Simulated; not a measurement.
# Work function of Al(111) under C

PBE in the unnamed code; the work function is that of the covered face.

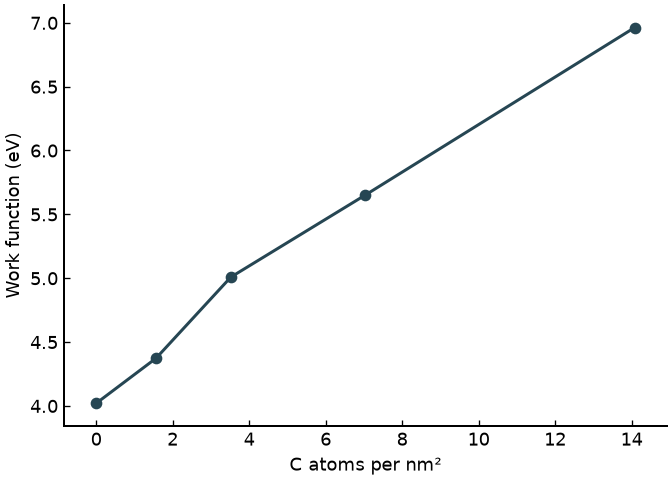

The clean face has 4.02 eV. With C the work function rises to 6.96 eV at 14.1 per nm², the densest layer that was run. C was placed in fcc hollows in every run. Whether layers this dense form on the real surface, or with other sites, isn't tested.

| C per nm² | work function (eV) |
| --- | --- |
| 0.00 | 4.02 |
| 1.56 | 4.37 |
| 3.52 | 5.01 |
| 7.04 | 5.65 |
| 14.08 | 6.96 |

Values given without a source come from calculations.

Measured cost of this study's runs, whether or not they are used above (unnamed code, PBE, cutoff 420 eV), all on 2 threads of Intel Xeon 6975P-C (Granite Rapids), shared host:

| run | formula | atoms | k-mesh | wall time |
| --- | --- | --- | --- | --- |
| relaxation of atoms | Al | 4 | 12×12×1 | 2.8 s |
| relaxation of atoms | Al36C | 37 | 4×4×1 | 68 s |
| relaxation of atoms and DOS | Al16C | 17 | 6×6×1 | 25 s |
| relaxation of atoms and DOS | Al8C | 18 | 6×6×1 | 60 s |
| relaxation of atoms | Al4C | 5 | 12×12×1 | 5.4 s |
